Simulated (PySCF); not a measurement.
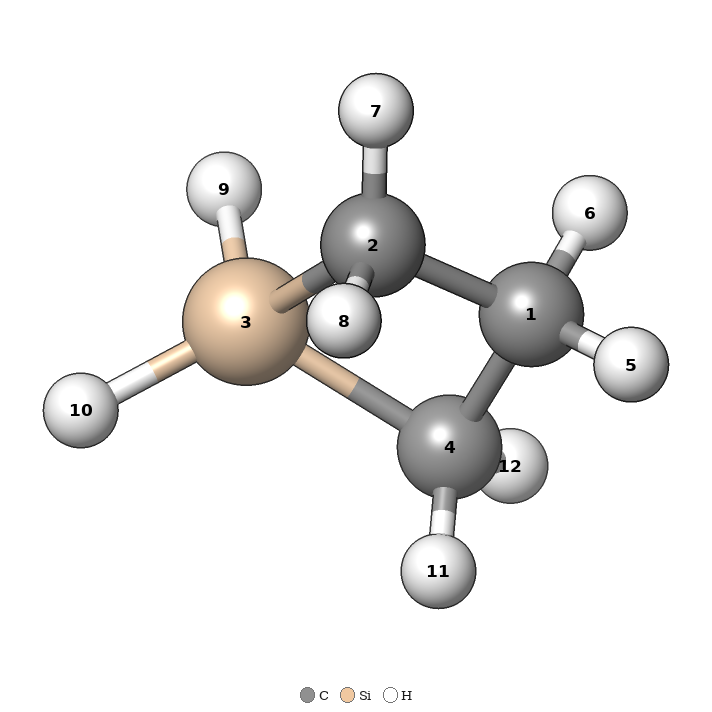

Numbered structure. The computed structure is the end point of a PBE0-D3(BJ)/def2-SVP optimisation. No frequency run is at hand to confirm it as a minimum.

Estimate the angles C2–C1–C4, C2–C1–H5, C2–C1–H6, C2–Si3–C4, C2–Si3–H9, C2–Si3–H10, C1–C2–Si3, C1–C2–H8, C1–C2–H7, Si3–C2–H8, Si3–C2–H7.

```tsv
angle	degrees
C2–C1–C4	101.0
C2–C1–H5	114.9
C2–C1–H6	109.7
C2–Si3–C4	78.3
C2–Si3–H9	113.2
C2–Si3–H10	120.5
C1–C2–Si3	86.6
C1–C2–H8	111.1
C1–C2–H7	116.6
Si3–C2–H8	110.8
Si3–C2–H7	121.8
```

Time and hardware: the PBE0-D3(BJ)/def2-SVP geometry optimisation behind this (12 atoms in its input) took 34 s (wall time) on one thread (processor not recorded).
